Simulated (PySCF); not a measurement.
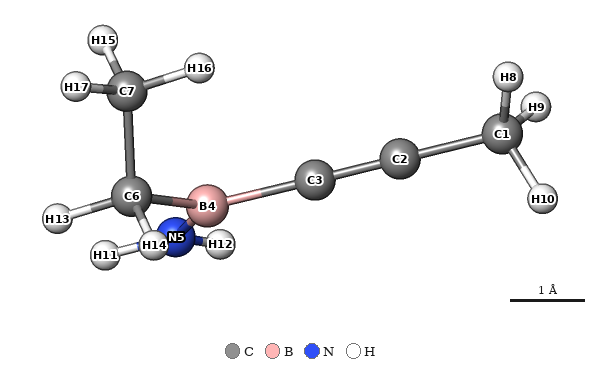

Figure 1. The input geometry (ball-and-stick view, seen at a tilt; atoms are numbered from 1 in the order of the input). Bond lengths as drawn: B–C 1.52 to 1.60 Å, B–N 1.39 Å, C–C 1.21 to 1.53 Å, C–H 1.09 Å and H–N 1.01 Å.

Run report: C₅H₁₀BN, NMR shielding calculation

- system: C₅H₁₀BN
- method: GIAO PW91/6-31++G** NMR shielding, non-relativistic, gas phase (PySCF 2.14.0)

The geometry comes from this level: GFN2-xTB. Figures and captions count atoms from 1; the log counts them from 0 in places.

Input
```
{"job": {"kind": "nmr", "xc": "PW91", "basis": "6-31++G**", "pop": true}, "charge": 0, "multiplicity": 1}
C      3.249102     0.859493     0.211767
C      1.949261     0.222524     0.183335
C      0.868258    -0.311059     0.160887
B     -0.507292    -0.951898     0.151072
N     -0.681278    -2.184210    -0.462376
C     -1.743198    -0.204202     0.833220
C     -2.001204     1.173558     0.214920
H      3.136605     1.944115     0.211737
H      3.834644     0.563760    -0.659351
H      3.785726     0.562497     1.113418
H     -1.567275    -2.659077    -0.503981
H      0.062140    -2.695193    -0.908265
H     -2.658696    -0.797174     0.759522
H     -1.545824    -0.064022     1.899652
H     -2.234974     1.077677    -0.843979
H     -1.117645     1.800964     0.309890
H     -2.835348     1.674277     0.705181
```

The first line tells a small driver script what to run in PySCF; the rest is the geometry in Å.

Run on 1 CPU thread, shared host.

Run as:
```bash
OMP_NUM_THREADS=1 python <driver script> task.json out
```

The program's output
```
coarse grid: 13784 points
cycle   1  E = -275.9596554196  dE =  5.524e-01  |g| = 7.685e-01  |ddm| = 6.971e+01
cycle   2  E = -275.6535192374  dE =  3.061e-01  |g| = 1.283e+00  |ddm| = 9.773e+00
cycle   3  E = -276.0783222163  dE = -4.248e-01  |g| = 4.134e-01  |ddm| = 7.152e+00
cycle   4  E = -276.1257912892  dE = -4.747e-02  |g| = 7.031e-02  |ddm| = 1.091e+00
cycle   5  E = -276.1267298754  dE = -9.386e-04  |g| = 3.342e-02  |ddm| = 1.872e-01
cycle   6  E = -276.1269908120  dE = -2.609e-04  |g| = 1.153e-02  |ddm| = 8.791e-02
cycle   7  E = -276.1270219446  dE = -3.113e-05  |g| = 3.535e-03  |ddm| = 3.139e-02
cycle   8  E = -276.1270250606  dE = -3.116e-06  |g| = 5.684e-04  |ddm| = 7.847e-03
final grid: 131960 points
cycle   9  E = -276.0505264325  dE = -3.663e-05  |g| = 1.366e-02  |ddm| = 4.309e-01
cycle  10  E = -276.0504572946  dE =  6.914e-05  |g| = 2.168e-02  |ddm| = 1.226e-01
cycle  11  E = -276.0505721735  dE = -1.149e-04  |g| = 2.993e-03  |ddm| = 6.696e-02
cycle  12  E = -276.0505744137  dE = -2.240e-06  |g| = 7.515e-04  |ddm| = 7.215e-03
cycle  13  E = -276.0505745123  dE = -9.860e-08  |g| = 4.417e-04  |ddm| = 2.251e-03
cycle  14  E = -276.0505745627  dE = -5.042e-08  |g| = 9.050e-05  |ddm| = 9.993e-04
cycle  15  E = -276.0505745648  dE = -2.088e-09  |g| = 1.516e-05  |ddm| = 1.879e-04
cycle  16  E = -276.0505745649  dE = -5.866e-11  |g| = 3.394e-06  |ddm| = 4.594e-05
```

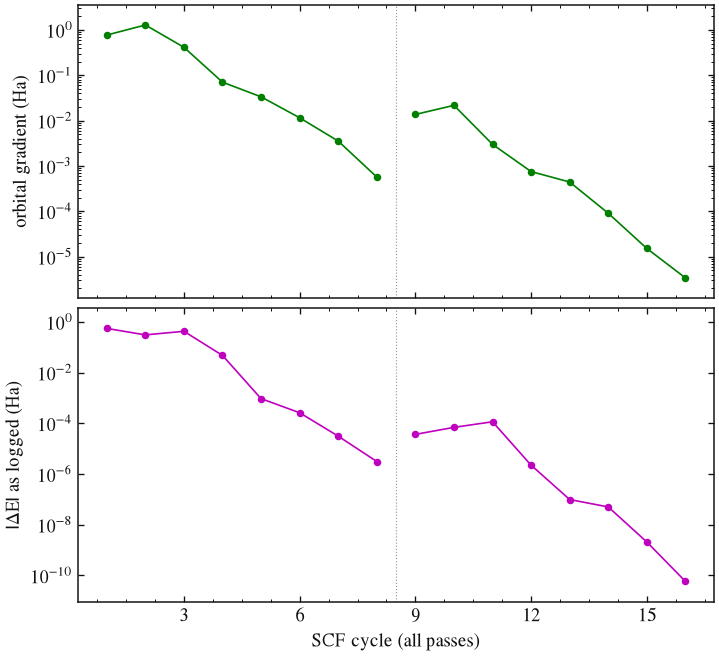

Figure 2. Convergence of the self-consistent field: orbital gradient and size of the energy change against the SCF cycle. The dotted line marks the change from a coarse to the final integration grid. The first 8 cycles use a coarse grid, the final grid takes over at cycle 9, and the field converges after 16 cycles in all.

```
converged SCF energy = -276.0505745649

GIAO shielding tensors (ppm)
atom      isotropic    diamagn.    paramagn.     s11        s22        s33       span
  0 C      187.227     237.404     -50.177    178.720    179.631    203.329     24.609
  1 C       93.141     277.847    -184.707     19.153     28.044    232.225    213.072
  2 C      112.553     230.805    -118.253     32.873     37.022    267.763    234.889
  3 B       77.206     195.869    -118.663     42.733     69.782    119.103     76.370
  4 N      172.254     337.867    -165.613     90.130    213.042    213.589    123.459
  5 C      172.910     256.015     -83.105    164.478    172.157    182.095     17.617
  6 C      180.615     246.671     -66.057    172.256    176.415    193.173     20.917
  7 H       29.587      26.807       2.780     24.647     28.498     35.616     10.969
  8 H       29.655      26.487       3.168     24.764     28.216     35.986     11.222
  9 H       29.661      26.255       3.405     25.052     28.100     35.830     10.778
 10 H       27.962      32.191      -4.229     23.497     26.039     34.350     10.853
 11 H       27.839      34.295      -6.456     23.174     25.340     35.002     11.828
 12 H       30.950      32.134      -1.184     27.083     30.465     35.301      8.218
 13 H       30.636      32.927      -2.291     27.798     28.643     35.467      7.669
 14 H       31.004      30.604       0.400     27.220     29.228     36.564      9.344
 15 H       30.336      30.356      -0.020     25.854     30.058     35.097      9.243
 16 H       30.554      29.622       0.932     26.155     28.176     37.330     11.175
```

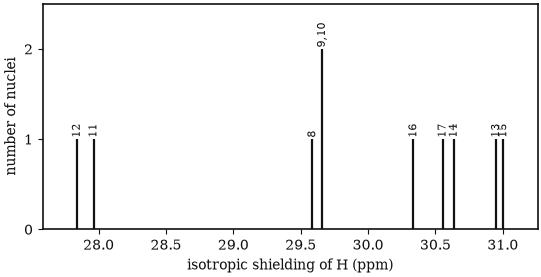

Figure 3. Isotropic shieldings of the hydrogen nuclei in this fixed geometry, labelled by atom number; shielding grows to the right, so chemical shift grows to the left. The least shielded is H12 (27.8 ppm), the most shielded H15 (31.0 ppm).

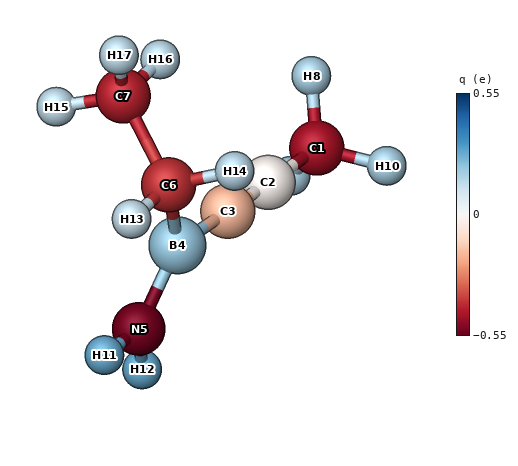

Figure 4. IAO charges, as the colour of each atom (ball-and-stick view, seen at a tilt; atoms are numbered from 1 in the order of the input). By element: C −0.45 to −0.02, B +0.21, N −0.52 and H +0.13 to +0.28 e.

Summary

| quantity | value |
| --- | --- |
| outcome | converged |
| total energy | −276.050575 hartree |
| HOMO | −5.98 eV |
| LUMO | −1.07 eV |
| dipole moment | 1.29 D |
| isotropic shielding, C | 93.1 to 187.2 ppm |
| isotropic shielding, B | 77.2 ppm |
| isotropic shielding, N | 172.3 ppm |
| isotropic shielding, H | 27.8 to 31.0 ppm |
| wall time | 38 s |
| peak memory | 0.65 GiB |

Remarks

Settings chosen away from the usual ones: PW91/6-31++G**.

Hardware: one thread of Intel Xeon Platinum 8488C. The machine was shared with other jobs.
